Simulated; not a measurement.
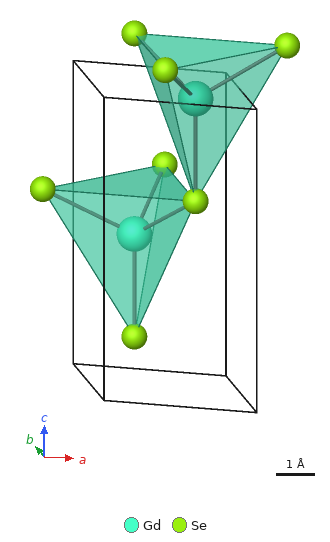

*The input geometry (polyhedral view of the cell of the calculation, seen slightly off an axis; polyhedra are completed across the faces of the cell). An atom can appear more than once, as a periodic image.*

GdSe: geometry relaxation (part 1 of 2)

The run: geometry relaxation of GdSe (P6₃mc, 4 atoms in the cell). Method and program: DFT PBE, scalar-relativistic, plane waves, PAW, spin-polarised.

The structure was built on a prototype by a generator; it need not be a known phase. It belongs to a series of runs on one base structure; here: volume × 0.980. Figures and captions count atoms from 1; the log counts them from 0 in places.

Input:
```yaml
crystal:
  lattice:
    - [4.302414337, 0.0, 0.0]
    - [-2.1512071685, 3.7260001135, 0.0]
    - [0.0, 0.0, 8.2954438269]
  atoms:
    - { symbol: Gd, position: [0.6666666667, 0.3333333333, -0.0181866536], spin: 7.71 }
    - { symbol: Gd, position: [0.3333333333, 0.6666666667, 0.4818133464], spin: 7.71 }
    - { symbol: Se, position: [0.6666666667, 0.3333333333, 0.6433866536] }
    - { symbol: Se, position: [0.3333333333, 0.6666666667, 0.1433866536] }
basis:
  ecutwfc: 420
  ecutrho_ratio: 4
kpoints:
  mp_grid: { grid: [10, 10, 6] }
hamiltonian:
  xc: pbe
scf:
  occupations: { method: gaussian, width: 0.05 }
output:
  forces: true
  stress: true
  eigenvalues: true
  populations: true
magnetization:
  spin_polarized: true
relax:
  f_tol: 0.01
  max_steps: 40
  cell: { stress_tol: 0.1, fix: [volume] }
```

Hardware: 2 threads of Arm Neoverse V2, 24 GiB of memory available, shared host.

Launched with:
```bash
dft run input.yaml --threads 2 --pin off --max-ram 2662MiB --backend cpu --events-out ev --progress --plain --runs-dir out
```

The program's output:
```
Gd: projections on atomic orbitals take those of the free atom [Kr 4d10] 4f7 5s2 5p6 5d1 6s2, of charge +0.00 (hamiltonian.pseudopotentials.projection_atoms); the dataset's partial waves leave at most 2.5e-4 of an orbital's norm unspanned inside its sphere
Engine: dft, aarch64-unknown-linux-gnu
Pseudopotentials: kind: paw
Pseudopotential: Gd, paw, valence charge 18, recommended cutoff 420 eV (normal), Gd.paw
Pseudopotential: Se, paw, valence charge 16, recommended cutoff 420 eV (normal), Se.paw
Functional definition: PBE
  parameter kappa = 0.804
  parameter beta = 0.06672455060314922
  exchange = pbe_x(kappa = kappa, mu = beta*pi^2/3)
  correlation = pbe_c(beta = beta)
Crystal: 4 atoms, lattice volume = 132.983 Å³
Basis set: ecut = 420 eV, 2589 PW (Γ), exchange–correlation on 60×60×120 points (8 copies of the dense FFT grid, shifted against one another)
Bands: 51, of which v1, the nominal top of the filled ones, is band 34 counted from 1 (33 counted from 0)
Symmetry: 12 space group operations
Space group: P63mc (ITA 186), of the structure as read, at distance tolerance 5.1e-5 Å
Magnetic group: BNS 186.203 (UNI 1433), of the structure as read, at distance tolerance 5.1e-5 Å
k-points: 56 of 600 (time reversal used)
Non-local potential: Gd, projectors of the file, l = 0: 3, l = 1: 2, l = 2: 2, l = 3: 3
Non-local potential: Se, projectors of the file, l = 0: 2, l = 1: 2, l = 2: 3, l = 3: 1
PAW form: soft (Blöchl's): semilocal exchange-correlation on the pseudo side does not see the compensation charge
PAW one-centre angular grid: Gd, 590 points (default); XC on 64 Gauss nodes
PAW one-centre angular grid: Se, 590 points (default); XC on 64 Gauss nodes
Initial density: superposition of atomic densities (chi_scale 0.1, normalization cell, long waves kept (reshape's long-wave potential 0.00 eV rms))
Starting moments: Σ|m| = 15.42 μB on 2 of 4 sites
Initial wavefunctions: pseudopotential atomic-orbital guess
Functional: x = pbe(κ = 0.804, μ = 0.2195149727645171), c = pbe(β = 0.06672455060314922)
SCF iter   1: F=—  HF=-29611.586636 eV  |F-HF|=—  |Δ(HF+E_count)|=         —  Δρ=4.06e-2 (↑4.06e-2 ↓3.47e-2)  dr2=1.34e1  dr2_m=4.43e-2  M=14.059 μB ∫|m|=14.355 μB  β_m=0.30  ethr=3.10e-3  ⟨swp⟩=5.9  Hψ=18721  notcnv=0  defer=1
Mixer restart at iter 1: flushing history
preconditioner: auto → Kerker (q_TF=auto, 2.440 Å⁻¹)  [metal: Δε(μ)=0.002 eV  Ē_g=6.369 eV  σ=0.050 eV  W_gap=0.02  n_scr=36 (ndim 8)  ℏωp=18.2 eV  f_vac=0.011  D(μ)=34.26/eV (n_scr^D=726)]
spin=Collinear: Kerker preconditioning applied to the charge; magnetization (m = ρ↑ − ρ↓) channel mixes plain (no charge-response kernel on spin).
SCF iter   2: F=—  HF=-29609.498551 eV  |F-HF|=—  |Δ(HF+E_count)|=    2.09e0  Δρ=2.36e-2 (↑2.36e-2 ↓2.15e-2)  dr2=4.97e0  dr2_m=2.05e-2  M=14.195 μB ∫|m|=14.436 μB  β_m=0.43  ethr=3.10e-3  ⟨swp⟩=3.0  Hψ=11377  notcnv=0  defer=463
SCF iter   3: F=—  HF=-29608.171684 eV  |F-HF|=—  |Δ(HF+E_count)|=    1.33e0  Δρ=1.07e-2 (↑9.90e-3 ↓1.07e-2)  dr2=9.49e-1  dr2_m=7.76e-3  M=14.259 μB ∫|m|=14.467 μB  β_m=0.52  ethr=3.10e-3  ⟨swp⟩=3.1  Hψ=9332  notcnv=0  defer=492
SCF iter   4: F=—  HF=-29607.846159 eV  |F-HF|=—  |Δ(HF+E_count)|=   3.26e-1  Δρ=5.47e-3 (↑3.11e-3 ↓5.47e-3)  dr2=8.13e-2  dr2_m=6.30e-3  M=14.438 μB ∫|m|=14.625 μB  β_m=0.76  ethr=1.40e-3  ⟨swp⟩=4.0  Hψ=11519  notcnv=0  defer=483
SCF iter   5: F=—  HF=-29607.957729 eV  |F-HF|=—  |Δ(HF+E_count)|=   1.12e-1  Δρ=5.88e-3 (↑1.93e-3 ↓5.88e-3)  dr2=3.91e-2  dr2_m=1.35e-2  M=14.696 μB ∫|m|=14.880 μB  β_m=0.88  ethr=1.20e-4  ⟨swp⟩=2.5  Hψ=11170  notcnv=0  defer=486
SCF iter   6: F=—  HF=-29608.065094 eV  |F-HF|=—  |Δ(HF+E_count)|=   1.07e-1  Δρ=4.33e-3 (↑1.59e-3 ↓4.33e-3)  dr2=1.91e-2  dr2_m=8.14e-3  M=14.985 μB ∫|m|=15.177 μB  β_m=0.94  ethr=5.75e-5  ⟨swp⟩=2.7  Hψ=11889  notcnv=0  defer=486
SCF iter   7: F=—  HF=-29608.121002 eV  |F-HF|=—  |Δ(HF+E_count)|=   5.59e-2  Δρ=7.84e-4 (↑7.84e-4 ↓7.26e-4)  dr2=1.83e-3  dr2_m=3.02e-4  M=15.260 μB ∫|m|=15.471 μB  β_m=0.95  ethr=2.81e-5  ⟨swp⟩=3.0  Hψ=12800  notcnv=0  defer=485
SCF iter   8: F=—  HF=-29608.119435 eV  |F-HF|=—  |Δ(HF+E_count)|=   1.57e-3  Δρ=2.21e-4 (↑1.60e-4 ↓2.21e-4)  dr2=1.95e-4  dr2_m=1.47e-5  M=15.252 μB ∫|m|=15.463 μB  β_m=0.97  ethr=2.70e-6  ⟨swp⟩=2.0  Hψ=10522  notcnv=0  defer=487
SCF iter   9: F=—  HF=-29608.119635 eV  |F-HF|=—  |Δ(HF+E_count)|=   2.01e-4  Δρ=8.58e-5 (↑5.91e-5 ↓8.58e-5)  dr2=3.35e-5  dr2_m=1.06e-6  M=15.266 μB ∫|m|=15.477 μB  β_m=0.99  ethr=2.87e-7  ⟨swp⟩=2.2  Hψ=9377  notcnv=0  defer=489
SCF iter  10: F=—  HF=-29608.119664 eV  |F-HF|=—  |Δ(HF+E_count)|=   2.85e-5  Δρ=2.50e-5 (↑2.50e-5 ↓1.97e-5)  dr2=3.77e-6  dr2_m=9.18e-8  M=15.269 μB ∫|m|=15.480 μB  β_m=0.99  ethr=4.93e-8  ⟨swp⟩=2.0  Hψ=8584  notcnv=0  defer=489
SCF iter  11: F=—  HF=-29608.119666 eV  |F-HF|=—  |Δ(HF+E_count)|=   2.29e-6  Δρ=1.62e-5 (↑1.62e-5 ↓1.14e-5)  dr2=1.56e-6  dr2_m=4.55e-8  M=15.269 μB ∫|m|=15.480 μB  β_m=0.89  ethr=5.54e-9  ⟨swp⟩=2.0  Hψ=8394  notcnv=0  defer=489
SCF iter  12: F=—  HF=-29608.119666 eV  |F-HF|=—  |Δ(HF+E_count)|=   2.24e-7  Δρ=9.18e-6 (↑7.48e-6 ↓9.18e-6)  dr2=5.19e-7  dr2_m=4.95e-9  M=15.268 μB ∫|m|=15.480 μB  β_m=0.95  ethr=2.29e-9  ⟨swp⟩=2.5  Hψ=8249  notcnv=0  defer=489
SCF iter  13: F=—  HF=-29608.119666 eV  |F-HF|=—  |Δ(HF+E_count)|=   1.19e-7  Δρ=2.15e-6 (↑1.98e-6 ↓2.15e-6)  dr2=4.45e-8  dr2_m=2.57e-10  M=15.268 μB ∫|m|=15.480 μB  β_m=0.97  ethr=7.64e-10  ⟨swp⟩=2.2  Hψ=7948  notcnv=0  defer=489
SCF iter  14: F=-29608.119666 eV  HF=-29608.119666 eV  |F-HF|=9.64e-10  |Δ(HF+E_count)|=   1.07e-8  Δρ=7.55e-7 (↑5.64e-7 ↓7.55e-7)  dr2=3.93e-9  dr2_m=5.71e-11  M=15.268 μB ∫|m|=15.479 μB  ethr=6.55e-11  ⟨swp⟩=10.4  Hψ=25332  notcnv=0
SCF 1 converged in 14 iterations: F = -29608.119666 eV  dr2 = 3.93e-9
  greatest PAW one-centre occupation: 1.000 electrons in one spin orbital (limit 2), on the Se atom at site 2 (counted from 0), in its partial waves of l = 2
relax step   1: F+E_penalty+E_count = -29608.11966649 eV  Δ(F+E_penalty+E_count) = +0.000e0 eV  max|allowed force component| = 4.404e-2 eV/Å  Δτ_max = 0.0000 Å  P = +0.908 GPa  Ω = 132.983 Å³  fix = [volume]  reactions: volume +0.908 GPa  (14 SCF iters, dr2 threshold 1.00e-7 eV, accepted)
Initial density: handed on by an earlier stage of this run
Starting moments: Σ|m| = 15.42 μB on 2 of 4 sites; this step starts from the density that it was given
Initial wavefunctions: those handed on with the density
iter 1 solved again at ethr=3.08e-6 eV; its pass at ethr=3.10e-3 eV (dr2=2.09e-3 eV) is discarded
SCF iter   1: F=—  HF=-29608.107480 eV  |F-HF|=—  |Δ(HF+E_count)|=         —  Δρ=6.08e-3 (↑5.48e-3 ↓6.08e-3)  dr2=1.95e-3  dr2_m=4.02e-2  M=15.281 μB ∫|m|=15.492 μB  β_m=0.30  ethr=3.08e-6  ⟨swp⟩=3.1  Hψ=26470  notcnv=0
preconditioner: auto → Kerker (q_TF=auto, 2.440 Å⁻¹)  [metal: Δε(μ)=0.002 eV  Ē_g=7.042 eV  σ=0.050 eV  W_gap=0.02  n_scr=36 (ndim 8)  ℏωp=18.2 eV  f_vac=0.060  D(μ)=8.61/eV (n_scr^D=86)]
spin=Collinear: Kerker preconditioning applied to the charge; magnetization (m = ρ↑ − ρ↓) channel mixes plain (no charge-response kernel on spin).
SCF iter   2: F=—  HF=-29608.114081 eV  |F-HF|=—  |Δ(HF+E_count)|=   6.60e-3  Δρ=4.39e-3 (↑3.96e-3 ↓4.39e-3)  dr2=1.04e-3  dr2_m=2.10e-2  M=15.281 μB ∫|m|=15.492 μB  β_m=0.65  ethr=2.87e-6  ⟨swp⟩=2.0  Hψ=6608  notcnv=0
SCF iter   3: F=—  HF=-29608.121820 eV  |F-HF|=—  |Δ(HF+E_count)|=   7.74e-3  Δρ=2.05e-4 (↑1.03e-4 ↓2.05e-4)  dr2=1.17e-4  dr2_m=8.52e-6  M=15.289 μB ∫|m|=15.499 μB  β_m=0.67  ethr=1.52e-6  ⟨swp⟩=2.0  Hψ=9700  notcnv=0
SCF iter   4: F=—  HF=-29608.121850 eV  |F-HF|=—  |Δ(HF+E_count)|=   2.94e-5  Δρ=1.06e-4 (↑7.67e-5 ↓1.06e-4)  dr2=2.14e-5  dr2_m=7.39e-6  M=15.290 μB ∫|m|=15.501 μB  β_m=0.76  ethr=1.73e-7  ⟨swp⟩=2.0  Hψ=9161  notcnv=0
SCF iter   5: F=—  HF=-29608.121855 eV  |F-HF|=—  |Δ(HF+E_count)|=   5.21e-6  Δρ=8.99e-5 (↑2.92e-5 ↓8.99e-5)  dr2=1.66e-5  dr2_m=3.04e-6  M=15.293 μB ∫|m|=15.504 μB  β_m=0.88  ethr=3.14e-8  ⟨swp⟩=1.7  Hψ=7015  notcnv=0
SCF iter   6: F=—  HF=-29608.121868 eV  |F-HF|=—  |Δ(HF+E_count)|=   1.27e-5  Δρ=3.26e-5 (↑1.81e-5 ↓3.26e-5)  dr2=2.63e-6  dr2_m=5.45e-7  M=15.296 μB ∫|m|=15.507 μB  β_m=0.86  ethr=2.44e-8  ⟨swp⟩=2.5  Hψ=9177  notcnv=0
SCF iter   7: F=—  HF=-29608.121869 eV  |F-HF|=—  |Δ(HF+E_count)|=   1.16e-6  Δρ=6.04e-6 (↑5.78e-6 ↓6.04e-6)  dr2=2.12e-7  dr2_m=1.41e-8  M=15.297 μB ∫|m|=15.508 μB  β_m=0.72  ethr=3.87e-9  ⟨swp⟩=2.1  Hψ=9680  notcnv=0
SCF iter   8: F=—  HF=-29608.121869 eV  |F-HF|=—  |Δ(HF+E_count)|=   2.57e-7  Δρ=3.02e-6 (↑2.26e-6 ↓3.02e-6)  dr2=5.06e-8  dr2_m=1.29e-9  M=15.298 μB ∫|m|=15.509 μB  β_m=0.86  ethr=3.12e-10  ⟨swp⟩=2.0  Hψ=9540  notcnv=0
SCF iter   9: F=-29608.121869 eV  HF=-29608.121869 eV  |F-HF|=1.10e-9  |Δ(HF+E_count)|=   5.47e-8  Δρ=1.23e-6 (↑8.41e-7 ↓1.23e-6)  dr2=1.09e-8  dr2_m=2.22e-10  M=15.297 μB ∫|m|=15.508 μB  ethr=7.45e-11  ⟨swp⟩=3.0  Hψ=19218  notcnv=0
SCF 2 converged in 9 iterations: F = -29608.121869 eV  dr2 = 1.09e-8
  greatest PAW one-centre occupation: 1.000 electrons in one spin orbital (limit 2), on the Se atom at site 3 (counted from 0), in its partial waves of l = 2
relax step   2: F+E_penalty+E_count = -29608.12186865 eV  Δ(F+E_penalty+E_count) = -2.202e-3 eV  max|allowed force component| = 2.394e-2 eV/Å  Δτ_max = 0.0115 Å  P = +0.678 GPa  Ω = 132.983 Å³  fix = [volume]  reactions: volume +0.678 GPa  (9 SCF iters, dr2 threshold 1.21e-7 eV, accepted)
Basis set: ecut = 420 eV, 2591 PW (Γ), exchange–correlation on 60×60×120 points (8 copies of the dense FFT grid, shifted against one another)
iter 1 solved again at ethr=5.26e-7 eV; its pass at ethr=3.10e-3 eV (dr2=3.58e-4 eV) is discarded
SCF iter   1: F=—  HF=-29608.121330 eV  |F-HF|=—  |Δ(HF+E_count)|=         —  Δρ=1.61e-3 (↑1.43e-3 ↓1.61e-3)  dr2=3.87e-4  dr2_m=2.75e-3  M=15.302 μB ∫|m|=15.513 μB  β_m=0.65  ethr=5.26e-7  ⟨swp⟩=3.1  Hψ=27298  notcnv=0
preconditioner: auto → Kerker (q_TF=auto, 2.440 Å⁻¹)  [metal: Δε(μ)=0.003 eV  Ē_g=7.034 eV  σ=0.050 eV  W_gap=0.03  n_scr=36 (ndim 8)  ℏωp=18.2 eV  f_vac=0.059  D(μ)=8.63/eV (n_scr^D=86)]
spin=Collinear: Kerker preconditioning applied to the charge; magnetization (m = ρ↑ − ρ↓) channel mixes plain (no charge-response kernel on spin).
SCF iter   2: F=—  HF=-29608.122152 eV  |F-HF|=—  |Δ(HF+E_count)|=   8.22e-4  Δρ=6.47e-4 (↑5.71e-4 ↓6.47e-4)  dr2=8.57e-5  dr2_m=4.39e-4  M=15.302 μB ∫|m|=15.513 μB  β_m=0.65  ethr=5.26e-7  ⟨swp⟩=2.0  Hψ=8396  notcnv=0
SCF iter   3: F=—  HF=-29608.122330 eV  |F-HF|=—  |Δ(HF+E_count)|=   1.78e-4  Δρ=8.64e-5 (↑3.63e-5 ↓8.64e-5)  dr2=2.03e-5  dr2_m=1.47e-6  M=15.305 μB ∫|m|=15.516 μB  β_m=0.65  ethr=1.26e-7  ⟨swp⟩=2.4  Hψ=9522  notcnv=0
SCF iter   4: F=—  HF=-29608.122332 eV  |F-HF|=—  |Δ(HF+E_count)|=   2.33e-6  Δρ=3.81e-5 (↑2.60e-5 ↓3.81e-5)  dr2=5.07e-6  dr2_m=6.46e-7  M=15.304 μB ∫|m|=15.515 μB  β_m=0.83  ethr=2.99e-8  ⟨swp⟩=2.0  Hψ=8366  notcnv=0
SCF iter   5: F=—  HF=-29608.122334 eV  |F-HF|=—  |Δ(HF+E_count)|=   1.57e-6  Δρ=2.50e-5 (↑8.35e-6 ↓2.50e-5)  dr2=1.93e-6  dr2_m=1.46e-7  M=15.306 μB ∫|m|=15.517 μB  β_m=0.91  ethr=7.45e-9  ⟨swp⟩=2.8  Hψ=8584  notcnv=0
SCF iter   6: F=—  HF=-29608.122335 eV  |F-HF|=—  |Δ(HF+E_count)|=   6.40e-7  Δρ=8.21e-6 (↑4.21e-6 ↓8.21e-6)  dr2=2.62e-7  dr2_m=1.53e-8  M=15.306 μB ∫|m|=15.517 μB  β_m=0.77  ethr=2.84e-9  ⟨swp⟩=2.0  Hψ=9574  notcnv=0
SCF iter   7: F=—  HF=-29608.122334 eV  |F-HF|=—  |Δ(HF+E_count)|=   1.51e-7  Δρ=3.95e-6 (↑1.70e-6 ↓3.95e-6)  dr2=5.34e-8  dr2_m=3.14e-9  M=15.306 μB ∫|m|=15.517 μB  β_m=0.88  ethr=3.85e-10  ⟨swp⟩=2.0  Hψ=9534  notcnv=0
SCF iter   8: F=-29608.122334 eV  HF=-29608.122334 eV  |F-HF|=1.37e-9  |Δ(HF+E_count)|=   1.88e-8  Δρ=7.04e-7 (↑5.18e-7 ↓7.04e-7)  dr2=2.58e-9  dr2_m=5.20e-11  M=15.306 μB ∫|m|=15.517 μB  ethr=7.85e-11  ⟨swp⟩=2.7  Hψ=19726  notcnv=0
SCF 3 converged in 8 iterations: F = -29608.122334 eV  dr2 = 2.58e-9
relax step   3: F+E_penalty+E_count = -29608.12233440 eV  Δ(F+E_penalty+E_count) = -4.657e-4 eV  max|allowed force component| = 4.346e-3 eV/Å  Δτ_max = 0.0027 Å  P = +0.577 GPa  Ω = 132.983 Å³  energy of the carried Pulay correction = -7.474e-18 eV  fix = [volume]  reactions: volume +0.577 GPa  (8 SCF iters, dr2 threshold 1.10e-7 eV, accepted)
Initial wavefunctions: pseudopotential atomic-orbital guess (no wavefunctions were taken with the density)
iter 1 solved again at ethr=1.89e-8 eV; its pass at ethr=3.10e-3 eV (dr2=1.29e-5 eV) is discarded
```

The PBE fixed-volume relaxation behind this (4 atoms in its input) took 3.1 min on 2 threads of Arm Neoverse V2. The machine was shared, so the time is rough. The program was a development build.
